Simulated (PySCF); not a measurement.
NMR shielding calculation of C$_{5}$H$_{8}$O$_{2}$Si

The run: NMR shielding calculation of C$_{5}$H$_{8}$O$_{2}$Si. Method and program: GIAO PBE0/6-31++G** NMR shielding, non-relativistic, gas phase (PySCF 2.14.0).

The geometry comes from this level: PBE0-D3(BJ)/def2-SVP. Figures and captions count atoms from 1; the log counts them from 0 in places.

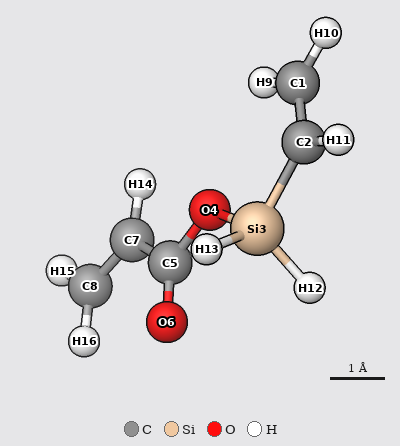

*The input geometry (ball-and-stick view, seen at a tilt; atoms are numbered from 1 in the order of the input).*

### The input
```
{"job": {"kind": "nmr", "xc": "PBE0", "basis": "6-31++G**", "pop": false}, "charge": 0, "multiplicity": 1}
C     -2.897471     0.750185     0.815272
C     -2.771721    -0.485410     0.318363
Si    -1.143778    -1.242354    -0.163060
O     -0.008136     0.002447     0.182639
C      1.284856    -0.244028    -0.054542
O      1.666641    -1.300328    -0.500249
C      2.159260     0.901962     0.287108
C      3.479509     0.821544     0.112058
H     -2.025507     1.394966     0.966273
H     -3.871875     1.168342     1.090948
H     -3.679223    -1.090469     0.187175
H     -0.834932    -2.446451     0.655488
H     -1.099230    -1.574272    -1.613364
H      1.671884     1.796421     0.682245
H      4.143105     1.653752     0.357498
H      3.919018    -0.097362    -0.287029
```

The first line tells a small driver script what to run in PySCF; the rest is the geometry in Å.

Command:
```bash
OMP_NUM_THREADS=1 python <driver script> task.json out
```

### Output
```
coarse grid: 14192 points
cycle   1  E = -634.6821334949  dE =  1.042e+00  |g| = 9.036e-01  |ddm| = 4.839e+00
cycle   2  E = -634.3747880819  dE =  3.073e-01  |g| = 1.555e+00  |ddm| = 3.661e+00
cycle   3  E = -634.8328174497  dE = -4.580e-01  |g| = 2.688e-01  |ddm| = 2.706e+00
cycle   4  E = -634.8467191017  dE = -1.390e-02  |g| = 8.074e-02  |ddm| = 4.228e-01
cycle   5  E = -634.8477776519  dE = -1.059e-03  |g| = 2.802e-02  |ddm| = 1.263e-01
cycle   6  E = -634.8479687632  dE = -1.911e-04  |g| = 3.265e-03  |ddm| = 4.403e-02
cycle   7  E = -634.8479707488  dE = -1.986e-06  |g| = 1.726e-03  |ddm| = 8.885e-03
final grid: 133360 points
cycle   8  E = -634.7700523709  dE = -9.532e-06  |g| = 1.167e-02  |ddm| = 8.923e-02
cycle   9  E = -634.7700073902  dE =  4.498e-05  |g| = 1.888e-02  |ddm| = 3.726e-02
cycle  10  E = -634.7700819124  dE = -7.452e-05  |g| = 2.432e-03  |ddm| = 2.470e-02
cycle  11  E = -634.7700831211  dE = -1.209e-06  |g| = 4.594e-04  |ddm| = 3.152e-03
cycle  12  E = -634.7700831619  dE = -4.077e-08  |g| = 1.196e-04  |ddm| = 7.117e-04
cycle  13  E = -634.7700831650  dE = -3.145e-09  |g| = 3.470e-05  |ddm| = 3.089e-04
cycle  14  E = -634.7700831653  dE = -2.588e-10  |g| = 1.624e-05  |ddm| = 6.362e-05
```

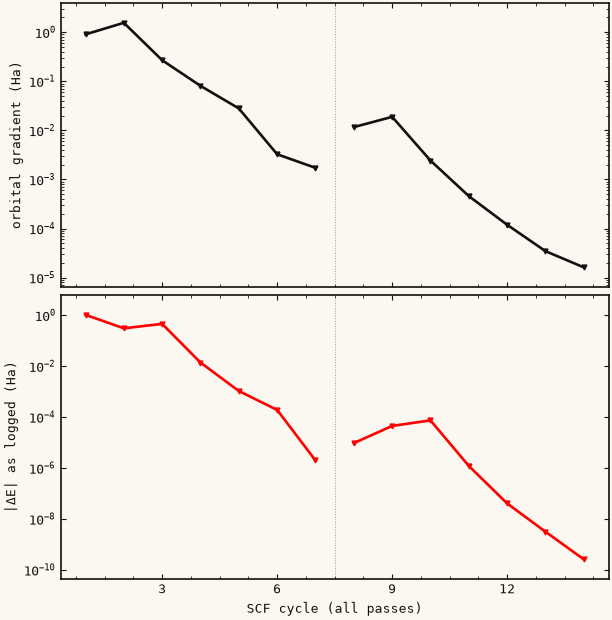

*Convergence of the self-consistent field: orbital gradient and size of the energy change against the SCF cycle. The dotted line marks the change from a coarse to the final integration grid.*

The first 7 cycles use a coarse grid, the final grid takes over at cycle 8, and the field converges after 14 cycles in all.

```
converged SCF energy = -634.7700831653

GIAO shielding tensors (ppm)
atom      isotropic    diamagn.    paramagn.     s11        s22        s33       span
  0 C       61.538     256.049    -194.511    -54.737     58.855    180.496    235.233
  1 C       69.473     271.685    -202.212    -34.913     62.645    180.687    215.599
  2 Si     427.465     873.038    -445.573    388.540    420.342    473.514     84.975
  3 O      154.883     412.780    -257.898     27.124    205.296    232.228    205.105
  4 C       36.653     250.493    -213.840    -47.280     66.038     91.201    138.481
  5 O      -33.680     395.222    -428.903   -238.208   -172.898    310.064    548.272
  6 C       69.856     258.155    -188.299    -32.995     87.854    154.709    187.704
  7 C       63.199     261.525    -198.326    -51.512     59.587    181.522    233.034
  8 H       24.720      34.061      -9.341     21.778     23.079     29.302      7.523
  9 H       24.766      26.691      -1.925     21.806     24.359     28.133      6.327
 10 H       25.058      28.511      -3.453     23.822     24.799     26.553      2.731
 11 H       26.116      28.150      -2.034     22.796     25.024     30.527      7.731
 12 H       26.120      28.353      -2.233     22.798     25.009     30.552      7.755
 13 H       24.973      30.794      -5.821     22.796     23.110     29.013      6.217
 14 H       25.151      27.961      -2.810     22.330     24.982     28.141      5.810
 15 H       24.193      32.279      -8.087     20.848     23.637     28.092      7.244
```

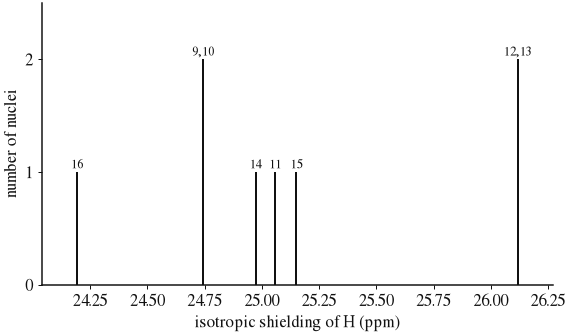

*Isotropic shieldings of the hydrogen nuclei in this fixed geometry, labelled by atom number; shielding grows to the right, so chemical shift grows to the left.*

The least shielded is H16 (24.2 ppm), the most shielded H13 (26.1 ppm).

### Summary

| quantity | value |
| --- | --- |
| outcome | converged |
| total energy | −634.770083 hartree |
| HOMO | −8.03 eV |
| LUMO | −1.57 eV |
| dipole moment | 2.17 D |
| isotropic shielding, C | 36.7 to 69.9 ppm |
| isotropic shielding, Si | 427.5 ppm |
| isotropic shielding, O | −33.7 to 154.9 ppm |
| isotropic shielding, H | 24.2 to 26.1 ppm |
| hardware | 1 CPU thread, shared host |
| wall time | 45 s |
| peak memory | 0.87 GiB |

Hardware used: one thread of Arm Neoverse N1. The machine was shared with other jobs.
